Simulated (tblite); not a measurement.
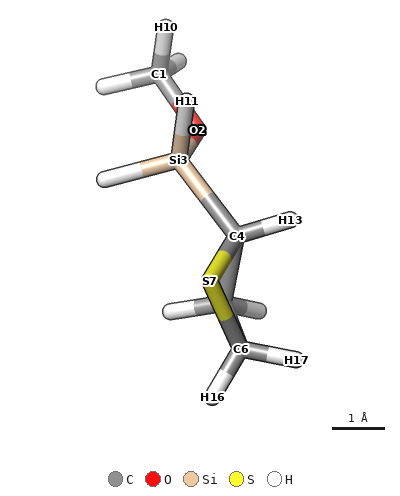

*The input geometry (stick view, seen at an oblique angle; atoms are numbered from 1 in the order of the input).*

C4H10OSSi: geometry relaxation

The run: geometry relaxation of C4H10OSSi, SMILES CO[SiH2][C@@H]1CCS1. Method and program: GFN2-xTB geometry optimisation, gas phase (tblite 0.8.0).

Input
```
{"job": {"xc": "GFN2-xTB", "basis": "xTB", "kind": "relax"}, "charge": 0, "multiplicity": 1}
C     -3.267900     0.039900    -0.345300
O     -1.920700     0.388900    -0.567800
Si    -0.805400     0.007300     0.643100
C      0.977000     0.555800     0.183300
C      1.630900    -0.254800    -0.961800
C      3.040400    -0.129200    -0.347900
S      2.286300    -0.075100     1.309500
H     -3.841800     0.363100    -1.218700
H     -3.396900    -1.043500    -0.231300
H     -3.689500     0.563400     0.532900
H     -1.268800     0.676000     1.885400
H     -0.890100    -1.458600     0.866000
H      1.023100     1.635800     0.064200
H      1.305900    -1.297500    -1.076300
H      1.533500     0.221700    -1.954700
H      3.702300    -0.978000    -0.524900
H      3.574600     0.796800    -0.607300
```

The first line tells a small driver script what to run in tblite; the rest is the geometry in Å.

Launch command:
```bash
OMP_NUM_THREADS=1 python <driver script> task.json out
```

Output
```
step      E/eV     max force
  0    -618.13386    1.840
  1    -618.25311    0.881
  2    -618.32781    0.638
  3    -618.35455    0.425
  4    -618.37195    0.268
  5    -618.37896    0.240
  6    -618.38819    0.294
  7    -618.39517    0.285
  8    -618.40566    0.237
  9    -618.41749    0.282
 10    -618.43061    0.275
 11    -618.44155    0.188
 12    -618.44866    0.160
 13    -618.45325    0.164
 14    -618.45748    0.180
 15    -618.46160    0.206
 16    -618.46555    0.190
 17    -618.46890    0.166
 18    -618.47162    0.171
 19    -618.47410    0.167
 20    -618.47642    0.128
 21    -618.47848    0.123
 22    -618.48016    0.114
 23    -618.48172    0.145
 24    -618.48361    0.164
 25    -618.48594    0.145
 26    -618.48807    0.116
 27    -618.48959    0.119
 28    -618.49077    0.123
 29    -618.49201    0.110
 30    -618.49327    0.082
 31    -618.49414    0.054
 32    -618.49461    0.059
 33    -618.49499    0.055
 34    -618.49548    0.060
 35    -618.49601    0.059
 36    -618.49644    0.041
 37    -618.49675    0.033
 38    -618.49701    0.037
 39    -618.49728    0.048
 40    -618.49756    0.041
 41    -618.49784    0.042
 42    -618.49814    0.049
 43    -618.49847    0.046
 44    -618.49878    0.049
 45    -618.49899    0.029
 46    -618.49912    0.025
 47    -618.49922    0.022
 48    -618.49934    0.033
 49    -618.49944    0.028
 50    -618.49951    0.016
 51    -618.49955    0.014
 52    -618.49958    0.017
 53    -618.49964    0.025
 54    -618.49972    0.029
 55    -618.49980    0.027
 56    -618.49987    0.020
 57    -618.49994    0.020
 58    -618.50002    0.026
 59    -618.50012    0.040
 60    -618.50026    0.042
 61    -618.50043    0.031
 62    -618.50059    0.032
 63    -618.50072    0.026
 64    -618.50081    0.022
 65    -618.50087    0.022
 66    -618.50094    0.023
 67    -618.50102    0.029
 68    -618.50110    0.022
 69    -618.50115    0.015
 70    -618.50118    0.014
 71    -618.50121    0.021
 72    -618.50125    0.022
 73    -618.50130    0.016
 74    -618.50134    0.018
 75    -618.50139    0.020
 76    -618.50146    0.031
 77    -618.50152    0.029
 78    -618.50156    0.015
 79    -618.50159    0.015
 80    -618.50162    0.016
 81    -618.50168    0.032
 82    -618.50177    0.042
 83    -618.50189    0.036
 84    -618.50199    0.021
 85    -618.50206    0.018
 86    -618.50214    0.028
 87    -618.50224    0.034
 88    -618.50234    0.027
 89    -618.50243    0.026
 90    -618.50253    0.027
 91    -618.50269    0.053
 92    -618.50289    0.079
 93    -618.50310    0.088
 94    -618.50336    0.059
 95    -618.50354    0.032
 96    -618.50364    0.045
 97    -618.50383    0.046
 98    -618.50419    0.062
 99    -618.50475    0.067
100    -618.50493    0.139
101    -618.50574    0.144
102    -618.50647    0.106
103    -618.50766    0.122
104    -618.50823    0.073
105    -618.50922    0.131
106    -618.51034    0.107
107    -618.51167    0.091
108    -618.51241    0.068
109    -618.51132    0.226
110    -618.51361    0.062
111    -618.51434    0.056
112    -618.51215    0.357
113    -618.51677    0.067
114    -618.51775    0.065
115    -618.51793    0.277
116    -618.51999    0.069
117    -618.52073    0.071
118    -618.52302    0.185
119    -618.52455    0.073
120    -618.52577    0.064
121    -618.52680    0.057
122    -618.52730    0.046
123    -618.52769    0.042
124    -618.52801    0.045
125    -618.52827    0.041
126    -618.52847    0.033
127    -618.52863    0.030
128    -618.52880    0.036
129    -618.52899    0.042
130    -618.52916    0.024
131    -618.52926    0.021
132    -618.52931    0.016
133    -618.52935    0.011
134    -618.52938    0.012
135    -618.52940    0.010
136    -618.52942    0.007
137    -618.52942    0.005
138    -618.52943    0.005
139    -618.52943    0.006
140    -618.52944    0.006
141    -618.52945    0.006
142    -618.52945    0.007
143    -618.52946    0.007
144    -618.52948    0.010
145    -618.52950    0.013
146    -618.52954    0.016
147    -618.52958    0.017
148    -618.52962    0.020
149    -618.52966    0.016
150    -618.52969    0.017
151    -618.52972    0.015
152    -618.52976    0.015
153    -618.52980    0.016
154    -618.52985    0.013
155    -618.52991    0.015
156    -618.52996    0.014
157    -618.53000    0.015
158    -618.53006    0.015
159    -618.53013    0.017
160    -618.53020    0.018
161    -618.53024    0.014
162    -618.53027    0.011
163    -618.53029    0.008
164    -618.53030    0.007
165    -618.53030    0.008
166    -618.53030    0.003
167    -618.53030    0.002
```

Trajectory as extended XYZ (Å, eV, eV/Å), 12 frames, from step=0 to step=167
```
17
Properties=species:S:1:pos:R:3:forces:R:3 step=0 energy=-618.13386
C    -3.2679    0.0399   -0.3453   -0.1290   0.3380  -0.1960
O    -1.9207    0.3889   -0.5678    0.6970  -0.4670   1.2090
Si   -0.8054    0.0073    0.6431   -0.7920   0.1080  -0.3170
C     0.9770    0.5558    0.1833   -1.2200  -1.3360  -0.3370
C     1.6309   -0.2548   -0.9618    0.5320   1.2980  -0.6980
C     3.0404   -0.1292   -0.3479   -0.1710  -0.6390  -0.5260
S     2.2863   -0.0751    1.3095    0.0610   0.5910   0.2910
H    -3.8418    0.3631   -1.2187    0.1170  -0.0280  -0.0090
H    -3.3969   -1.0435   -0.2313    0.1160   0.2330   0.1090
H    -3.6895    0.5634    0.5329    0.3160  -0.3100  -0.2260
H    -1.2688    0.6760    1.8854    0.2140  -0.0800  -0.2300
H    -0.8901   -1.4586    0.8660    0.1740   0.3000  -0.0950
H     1.0231    1.6358    0.0642    0.4050  -0.0880  -0.0630
H     1.3059   -1.2975   -1.0763    0.0320   0.3940   0.4750
H     1.5335    0.2217   -1.9547   -0.0020  -0.1340   0.2510
H     3.7023   -0.9780   -0.5249   -0.0040   0.0170   0.1550
H     3.5746    0.7968   -0.6073   -0.3460  -0.1950   0.2080
17
Properties=species:S:1:pos:R:3:forces:R:3 step=15 energy=-618.46160
C    -3.2177    0.0608   -0.3666   -0.0150   0.0100  -0.0200
O    -1.8478    0.3179   -0.4349   -0.0320   0.0120  -0.0540
Si   -0.7991   -0.0749    0.7343   -0.1150   0.0100  -0.0390
C     0.8641    0.5187    0.0992   -0.0180  -0.0160  -0.0880
C     1.6046   -0.1975   -1.0291    0.0870  -0.0430  -0.0700
C     2.9648   -0.1463   -0.3409    0.0290  -0.0260  -0.0750
S     2.1748    0.0535    1.2987    0.1450   0.0700   0.1280
H    -3.6810    0.4217   -1.2846    0.0040  -0.0060   0.0040
H    -3.3967   -1.0108   -0.2606   -0.0450   0.0060  -0.0190
H    -3.6602    0.5708    0.4917   -0.0120  -0.0040  -0.0250
H    -1.1068    0.6511    1.9655   -0.0120  -0.0620   0.1200
H    -0.7783   -1.5220    0.9414    0.0270  -0.0500   0.0740
H     0.9199    1.5975   -0.0298   -0.0170   0.0930  -0.0010
H     1.2789   -1.2306   -1.1332   -0.0930  -0.0620   0.0580
H     1.5429    0.2731   -2.0108    0.0340   0.1020   0.0330
H     3.5983   -1.0258   -0.4205   -0.0030  -0.0090   0.0000
H     3.5322    0.7549   -0.5712    0.0340  -0.0260  -0.0260
17
Properties=species:S:1:pos:R:3:forces:R:3 step=30 energy=-618.49327
C    -3.2193    0.0658   -0.3904    0.0000   0.0090  -0.0110
O    -1.8399    0.2690   -0.3797    0.0500   0.0120   0.0000
Si   -0.7844   -0.1186    0.7856    0.0650   0.0340  -0.0340
C     0.8500    0.5520    0.1017    0.0460  -0.0220   0.0640
C     1.5960   -0.1741   -1.0251   -0.0280   0.0090   0.0060
C     2.9640   -0.1581   -0.3486   -0.0140  -0.0210  -0.0620
S     2.2323    0.2243    1.2859   -0.0640   0.0420  -0.0190
H    -3.6096    0.4549   -1.3298   -0.0150   0.0090  -0.0400
H    -3.4572   -0.9961   -0.3136    0.0090  -0.0320   0.0160
H    -3.6949    0.5901    0.4399    0.0070  -0.0010   0.0350
H    -1.0904    0.5336    2.0613   -0.0100   0.0100  -0.0040
H    -0.7066   -1.5658    1.0058    0.0190  -0.0030  -0.0380
H     0.8347    1.6296   -0.0694   -0.0430  -0.0260   0.0040
H     1.2363   -1.1944   -1.1524   -0.0310  -0.0160   0.0160
H     1.5582    0.3284   -1.9935   -0.0120   0.0030   0.0450
H     3.5215   -1.0915   -0.3565    0.0020  -0.0030   0.0000
H     3.6021    0.6630   -0.6726    0.0210  -0.0060   0.0200
17
Properties=species:S:1:pos:R:3:forces:R:3 step=45 energy=-618.49899
C    -3.1959    0.0659   -0.3962    0.0050  -0.0040   0.0040
O    -1.8161    0.2758   -0.3813   -0.0110   0.0090  -0.0030
Si   -0.7714   -0.1250    0.7903   -0.0110   0.0100  -0.0020
C     0.8482    0.5757    0.1170   -0.0030   0.0080   0.0050
C     1.5740   -0.1663   -1.0104    0.0060   0.0040   0.0000
C     2.9490   -0.1704   -0.3501    0.0120   0.0030   0.0250
S     2.2496    0.2934    1.2810   -0.0020  -0.0050  -0.0250
H    -3.5918    0.4539   -1.3355    0.0280  -0.0070   0.0060
H    -3.4249   -0.9990   -0.3191   -0.0070   0.0070   0.0070
H    -3.6714    0.5872    0.4373   -0.0040  -0.0210   0.0020
H    -1.1055    0.4999    2.0722   -0.0010  -0.0160   0.0030
H    -0.6663   -1.5783    0.9616   -0.0050   0.0210  -0.0010
H     0.7971    1.6479   -0.0748    0.0070  -0.0030  -0.0070
H     1.1947   -1.1807   -1.1338   -0.0130   0.0110  -0.0060
H     1.5361    0.3401   -1.9746   -0.0090  -0.0060  -0.0220
H     3.4733   -1.1225   -0.3277    0.0000  -0.0060   0.0010
H     3.6144    0.6143   -0.7073    0.0100  -0.0040   0.0120
17
Properties=species:S:1:pos:R:3:forces:R:3 step=60 energy=-618.50026
C    -3.1913    0.0595   -0.3945   -0.0060  -0.0060   0.0070
O    -1.8171    0.2987   -0.3697   -0.0090   0.0070  -0.0050
Si   -0.7666   -0.1107    0.7928   -0.0110  -0.0050  -0.0070
C     0.8479    0.5954    0.1106   -0.0090   0.0000   0.0040
C     1.5713   -0.1575   -1.0120   -0.0250   0.0020  -0.0060
C     2.9435   -0.1822   -0.3453   -0.0170  -0.0010  -0.0040
S     2.2448    0.3106    1.2761    0.0290  -0.0040   0.0300
H    -3.5870    0.4424   -1.3354    0.0080   0.0000   0.0000
H    -3.4002   -1.0094   -0.3218    0.0030  -0.0100  -0.0010
H    -3.6839    0.5655    0.4380   -0.0040   0.0010   0.0060
H    -1.1044    0.4819    2.0897    0.0180   0.0010  -0.0200
H    -0.6545   -1.5663    0.9419    0.0000   0.0160  -0.0010
H     0.7990    1.6660   -0.0891   -0.0020   0.0000   0.0080
H     1.1757   -1.1655   -1.1354    0.0000  -0.0070  -0.0100
H     1.5417    0.3457   -1.9783    0.0100   0.0090  -0.0140
H     3.4450   -1.1463   -0.3159    0.0090  -0.0050   0.0200
H     3.6290    0.5842   -0.7031    0.0060   0.0010  -0.0070
17
Properties=species:S:1:pos:R:3:forces:R:3 step=75 energy=-618.50139
C    -3.1935    0.0466   -0.3900   -0.0100  -0.0050   0.0010
O    -1.8275    0.3286   -0.3564   -0.0090  -0.0020  -0.0020
Si   -0.7631   -0.0929    0.7890    0.0000   0.0000  -0.0060
C     0.8500    0.6139    0.1054   -0.0030  -0.0020  -0.0200
C     1.5695   -0.1451   -1.0165    0.0090  -0.0020   0.0020
C     2.9355   -0.2009   -0.3371    0.0030  -0.0010  -0.0050
S     2.2435    0.3276    1.2758    0.0070  -0.0020   0.0020
H    -3.5953    0.4238   -1.3304    0.0040   0.0070  -0.0050
H    -3.3700   -1.0288   -0.3273    0.0080  -0.0110   0.0010
H    -3.7084    0.5295    0.4428    0.0110   0.0070   0.0100
H    -1.0758    0.4880    2.0960   -0.0060   0.0010  -0.0030
H    -0.6518   -1.5499    0.9169    0.0000   0.0020   0.0080
H     0.8029    1.6841   -0.0952   -0.0070   0.0010   0.0030
H     1.1553   -1.1438   -1.1570    0.0060   0.0100  -0.0030
H     1.5634    0.3690   -1.9785    0.0020  -0.0030   0.0150
H     3.4120   -1.1772   -0.2877   -0.0150  -0.0050  -0.0030
H     3.6462    0.5396   -0.7012    0.0010   0.0040   0.0040
17
Properties=species:S:1:pos:R:3:forces:R:3 step=91 energy=-618.50269
C    -3.1877    0.0179   -0.3790    0.0000  -0.0040   0.0050
O    -1.8281    0.3305   -0.3630    0.0020  -0.0150   0.0050
Si   -0.7547   -0.0766    0.7797    0.0090   0.0230  -0.0100
C     0.8457    0.6493    0.0862    0.0380  -0.0030   0.0370
C     1.5743   -0.1045   -1.0334    0.0140  -0.0010  -0.0080
C     2.9173   -0.2396   -0.3188    0.0130  -0.0080  -0.0050
S     2.2371    0.3779    1.2661   -0.0280   0.0090  -0.0080
H    -3.6151    0.4071   -1.3037    0.0020  -0.0090   0.0200
H    -3.3327   -1.0632   -0.3355   -0.0210  -0.0040  -0.0150
H    -3.6958    0.4681    0.4762   -0.0020   0.0080  -0.0110
H    -1.0717    0.5127    2.0821   -0.0020  -0.0010   0.0020
H    -0.6324   -1.5309    0.9245    0.0100   0.0020  -0.0070
H     0.7786    1.7188   -0.1119    0.0080  -0.0070  -0.0060
H     1.1270   -1.0779   -1.2330   -0.0170  -0.0080   0.0050
H     1.6233    0.4465   -1.9727    0.0080   0.0100  -0.0030
H     3.3102   -1.2501   -0.2303   -0.0140  -0.0040  -0.0010
H     3.6976    0.4260   -0.6850   -0.0180   0.0110   0.0010
17
Properties=species:S:1:pos:R:3:forces:R:3 step=106 energy=-618.51034
C    -3.1734   -0.0878   -0.3471    0.0060  -0.0020   0.0160
O    -1.8223    0.2614   -0.3966   -0.0060  -0.0020   0.0120
Si   -0.7036   -0.0203    0.7410    0.0050  -0.0030   0.0020
C     0.8526    0.7843    0.0329    0.0240   0.0040  -0.0010
C     1.5927    0.0313   -1.0794    0.0210  -0.0170  -0.0230
C     2.8174   -0.3726   -0.2573    0.0060   0.0020  -0.0050
S     2.2349    0.5391    1.2232    0.0400  -0.0510   0.0030
H    -3.6759    0.3585   -1.2068    0.0390  -0.0140   0.0220
H    -3.2927   -1.1732   -0.3804    0.0180   0.0120  -0.0110
H    -3.6335    0.2792    0.5727    0.0020   0.0070  -0.0140
H    -1.0458    0.5894    2.0258   -0.0150   0.0130   0.0230
H    -0.4641   -1.4534    0.9379   -0.0120  -0.0180  -0.0100
H     0.7426    1.8495   -0.1614   -0.0150   0.0010  -0.0340
H     1.0304   -0.8221   -1.4586    0.0250  -0.0130  -0.0240
H     1.8496    0.6723   -1.9230   -0.0030   0.0090   0.0020
H     2.9129   -1.4412   -0.0588   -0.0480   0.0950   0.0110
H     3.7712    0.0177   -0.6157   -0.0880  -0.0220   0.0290
17
Properties=species:S:1:pos:R:3:forces:R:3 step=121 energy=-618.52680
C    -3.1192   -0.1707   -0.3215    0.0050   0.0180   0.0060
O    -1.7913    0.2528   -0.3672   -0.0060   0.0110  -0.0040
Si   -0.6342    0.0155    0.7383   -0.0070   0.0030  -0.0160
C     0.8509    0.8938   -0.0292    0.0090   0.0080   0.0150
C     1.6020    0.1374   -1.1281    0.0070  -0.0210   0.0040
C     2.6590   -0.4642   -0.2077    0.0320  -0.0060   0.0110
S     2.2375    0.6733    1.1641   -0.0060   0.0060  -0.0560
H    -3.6507    0.3021   -1.1480   -0.0080  -0.0370  -0.0030
H    -3.1788   -1.2574   -0.4196   -0.0050   0.0310   0.0020
H    -3.5868    0.1207    0.6208    0.0060  -0.0130   0.0060
H    -0.9460    0.6130    2.0391   -0.0120  -0.0260  -0.0260
H    -0.3348   -1.4110    0.9140   -0.0090   0.0210   0.0110
H     0.6926    1.9481   -0.2425   -0.0180   0.0170   0.0180
H     0.9988   -0.5993   -1.6594   -0.0120  -0.0110  -0.0010
H     2.0425    0.8114   -1.8642    0.0110   0.0190   0.0460
H     2.4574   -1.4935    0.0824    0.0040  -0.0080   0.0150
H     3.6941   -0.3596   -0.5228    0.0090  -0.0140  -0.0300
17
Properties=species:S:1:pos:R:3:forces:R:3 step=136 energy=-618.52942
C    -3.1133   -0.1801   -0.3148    0.0010   0.0000   0.0000
O    -1.7930    0.2658   -0.3768   -0.0030   0.0020   0.0020
Si   -0.6336    0.0256    0.7268   -0.0050  -0.0030   0.0010
C     0.8562    0.9042   -0.0317    0.0000   0.0020   0.0040
C     1.6086    0.1477   -1.1297    0.0030   0.0010  -0.0020
C     2.6475   -0.4770   -0.2041    0.0010  -0.0010  -0.0020
S     2.2528    0.6913    1.1488   -0.0010   0.0000  -0.0010
H    -3.6661    0.2783   -1.1349    0.0030  -0.0040   0.0000
H    -3.1544   -1.2670   -0.4127   -0.0020   0.0000   0.0050
H    -3.5735    0.0996    0.6347    0.0040   0.0040  -0.0030
H    -0.9606    0.6120    2.0277    0.0010  -0.0010  -0.0030
H    -0.3393   -1.4005    0.9068    0.0000  -0.0030  -0.0020
H     0.6892    1.9578   -0.2442   -0.0010   0.0070   0.0000
H     1.0028   -0.5697   -1.6843    0.0000  -0.0030  -0.0010
H     2.0746    0.8318   -1.8398    0.0000   0.0040  -0.0040
H     2.4110   -1.4941    0.1034    0.0020  -0.0050   0.0010
H     3.6841   -0.4138   -0.5266   -0.0020  -0.0010   0.0030
17
Properties=species:S:1:pos:R:3:forces:R:3 step=151 energy=-618.52972
C    -3.1117   -0.1753   -0.3125   -0.0070   0.0020  -0.0020
O    -1.7930    0.2735   -0.3792    0.0020   0.0020   0.0060
Si   -0.6340    0.0194    0.7216    0.0080   0.0000   0.0000
C     0.8554    0.9050   -0.0284    0.0050   0.0000  -0.0090
C     1.6074    0.1496   -1.1279   -0.0020   0.0020  -0.0080
C     2.6481   -0.4751   -0.2039   -0.0070   0.0030  -0.0020
S     2.2506    0.6885    1.1523    0.0080   0.0020   0.0050
H    -3.6590    0.2507   -1.1530   -0.0050   0.0000  -0.0100
H    -3.1485   -1.2650   -0.3698   -0.0080  -0.0030   0.0050
H    -3.5797    0.1390    0.6221   -0.0040  -0.0020   0.0020
H    -0.9572    0.5899    2.0299   -0.0040  -0.0010   0.0050
H    -0.3435   -1.4104    0.8798    0.0020   0.0020   0.0040
H     0.6884    1.9595   -0.2375    0.0000  -0.0050  -0.0020
H     1.0001   -0.5693   -1.6797    0.0120   0.0090  -0.0020
H     2.0712    0.8333   -1.8404   -0.0050  -0.0040   0.0080
H     2.4140   -1.4933    0.1020    0.0070  -0.0010  -0.0060
H     3.6844   -0.4079   -0.5269   -0.0030  -0.0050   0.0070
17
Properties=species:S:1:pos:R:3:forces:R:3 step=167 energy=-618.53030
C    -3.1218   -0.1690   -0.3054    0.0000   0.0000  -0.0010
O    -1.7986    0.2663   -0.3784    0.0000   0.0000   0.0000
Si   -0.6335    0.0047    0.7144    0.0000   0.0000   0.0000
C     0.8545    0.8994   -0.0292    0.0000   0.0000   0.0020
C     1.6174    0.1588   -1.1312   -0.0010   0.0010   0.0010
C     2.6518   -0.4736   -0.2057    0.0000   0.0000   0.0000
S     2.2453    0.6792    1.1569    0.0000  -0.0020   0.0000
H    -3.6494    0.1976   -1.1859    0.0000   0.0000  -0.0010
H    -3.1685   -1.2596   -0.2819    0.0010   0.0010   0.0010
H    -3.6046    0.2171    0.5944    0.0010  -0.0010  -0.0010
H    -0.9517    0.5619    2.0301    0.0000   0.0020  -0.0010
H    -0.3423   -1.4261    0.8598    0.0020   0.0000   0.0000
H     0.6835    1.9547   -0.2306   -0.0010  -0.0010   0.0000
H     1.0184   -0.5542   -1.6989    0.0010   0.0010   0.0010
H     2.0858    0.8537   -1.8294    0.0000  -0.0020   0.0010
H     2.4162   -1.4946    0.0895    0.0000   0.0010  -0.0010
H     3.6906   -0.4044   -0.5199   -0.0010   0.0000  -0.0010
```

Summary

```tsv
quantity	value
outcome	converged
total energy	−618.5303 eV
hardware	1 CPU thread, shared host
wall time	0.96 s
peak memory	0.18 GiB
```

Hardware used: one thread of Arm Neoverse V2. The machine was shared with other jobs.
